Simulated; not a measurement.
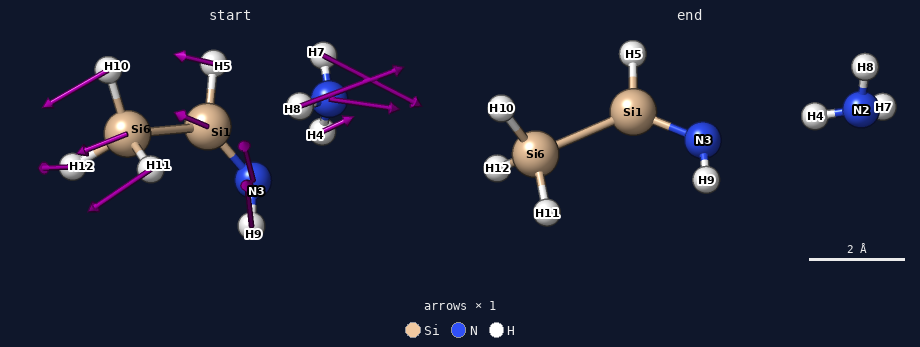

The structure of Si2N2H8 before (left) and after (right) a relaxation, at one scale. The purple arrows give the displacements, at their true length.

The picture is a ball-and-stick view, seen from a free direction.

The run was meant to prepare an end point of a later path (reaction) calculation, from a guessed geometry; whether the relaxed structure still is that end point isn't judged here.

These are results of an electronic-structure code, UHF/6-31G*, not measurements.

Input
```yaml
crystal:
  periodic: [false, false, false]
  atoms:
    - { symbol: Si, position_ang: [-0.632028, 0.097179, -0.869817] }
    - { symbol: "N", position_ang: [1.552507, 1.792604, 0.59532] }
    - { symbol: "N", position_ang: [0.50079, 0.136365, -1.972834] }
    - { symbol: H, position_ang: [1.554139, 1.423106, -0.344167] }
    - { symbol: H, position_ang: [-1.541779, 1.250022, -0.784685] }
    - { symbol: Si, position_ang: [-1.131017, -1.623539, 0.665015] }
    - { symbol: H, position_ang: [0.79007, 2.43049, 0.715913] }
    - { symbol: H, position_ang: [1.492507, 1.049131, 1.262596] }
    - { symbol: H, position_ang: [1.123666, -0.606131, -2.212599] }
    - { symbol: H, position_ang: [-2.027937, -1.106553, 1.716472] }
    - { symbol: H, position_ang: [0.116999, -2.11426, 1.27865] }
    - { symbol: H, position_ang: [-1.797717, -2.728414, -0.049664] }
magnetization:
  spin_polarized: true
basis:
  gaussian: { orbitals: "6-31G*" }
hamiltonian:
  xc: hf
relax:
  f_tol: 0.03
  max_steps: 50
```

Run as
```bash
dft run input.yaml --threads 2 --pin off --max-ram 3072MiB --backend cpu --events-out ev --progress --plain --runs-dir out
```

Question: Summarise the run.

Answer: The relaxation stopped without meeting its thresholds, so the last structure isn't shown to be converged. It used up its limit of 50 steps. Over 43 accepted moves (49 points after the start) the energy falls by 26.8 kJ/mol. The largest force component goes from 0.5 to 0.055 eV/Å. The line search rejected the trial steps at points 21, 29, 30, 39, 40, 46 of the run, counted from 0. The forces were under the threshold at step 41 (counted from 0), but the run went on from there. H7 moves most after the best rigid fit: 2.55 Å. By element the largest moves are H 2.55 Å, N 1.71 Å, Si 1.24 Å. Near-neighbour distances that change, for instance: Si1–N3 1.582 → 1.630 Å, Si1–Si6 2.359 → 2.348 Å, N2–H4 1.010 → 1.005 Å. Among the angles between lasting bonds that change: Si1–N3–H9 126.6° → 119.4°, H5–Si1–Si6 113.8° → 117.7°, H4–N2–H7 110.3° → 107.0°. Among other motions, groups turn about Si1–Si6 by about 45°. The run took 61 s on 2 threads of AMD EPYC 7B13 (Zen 3), with other jobs on the host, peak memory 0.24 GiB.

Limits of the set-up: the start holds two separate molecules, 2.3 Å apart at their closest, whose relative position is a soft coordinate and is computed without a dispersion correction; Hartree-Fock leaves out electron correlation.
